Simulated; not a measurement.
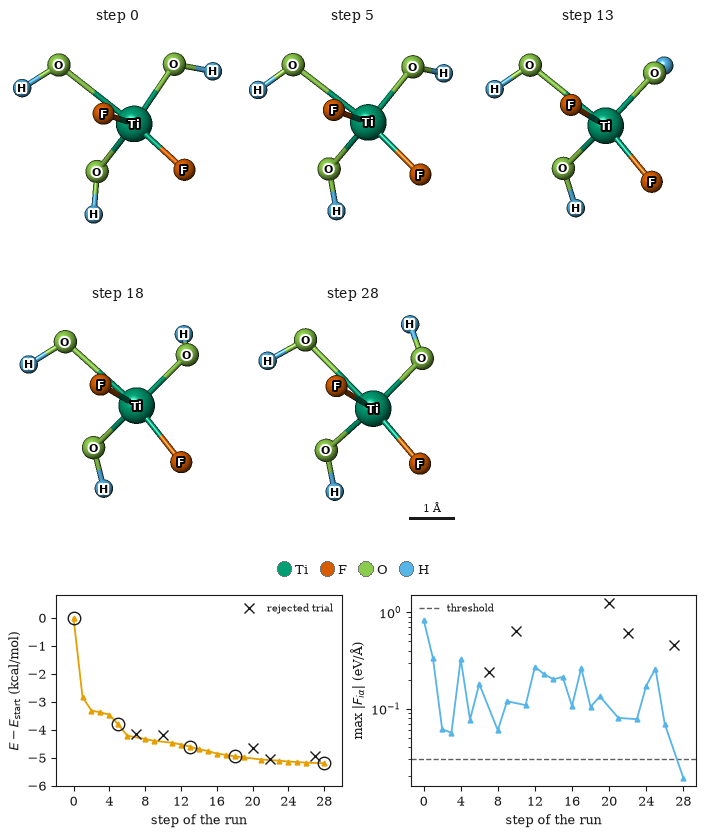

Frames of a relaxation of TiH$_{3}$O$_{3}$F$_{2}$ (multiplicity 2), marked on the history of the run. The picture is a ball-and-stick view, seen at a tilt.

The run was meant to prepare an end point of a later path (reaction) calculation, from a guessed geometry; whether the relaxed structure still is that end point isn't judged here.

All numbers below come from an electronic-structure code, UKS PBE/def2-SVP. (collinear spin; force threshold 0.03 eV/Å; at most 50 steps)

> Describe the path.

The energy falls by 5.19 kcal/mol in 23 accepted moves (28 points after the start). The largest force component goes from 0.84 to 0.019 eV/Å. The line search rejected the trial steps at points 7, 10, 20, 22, 27 of the run, counted from 0. The atom that moves furthest after the best rigid fit is an H atom (1.03 Å). Largest moves by element: H 1.03 Å, O 0.48 Å, F 0.37 Å, Ti 0.22 Å. Near-neighbour distances that change, for instance: O–Ti 1.824 → 1.793 Å, O–Ti 2.172 → 2.199 Å, H–O 1.005 → 0.987 Å, F–Ti 1.840 → 1.853 Å. Bond angles that change, for instance: F–Ti–F 83.5° → 99.0°, O–Ti–F 148.8° → 163.3°, Ti–O–H 128.5° → 120.7°. Among other motions, groups turn about O–Ti by about 145°, O–Ti by about 35°. Cost: 96 s on 4 threads of Arm Neoverse V1, on a shared host, peak memory 0.25 GiB. From step 0 to 5: an F atom moves most (0.21 Å), energy −3.80 kcal/mol. From step 5 to 13: an H atom moves most (0.41 Å), energy −0.79 kcal/mol. From step 13 to 18: an H atom moves most (0.32 Å), energy −0.35 kcal/mol. From step 18 to 28: an H atom moves most (0.37 Å), energy −0.24 kcal/mol.
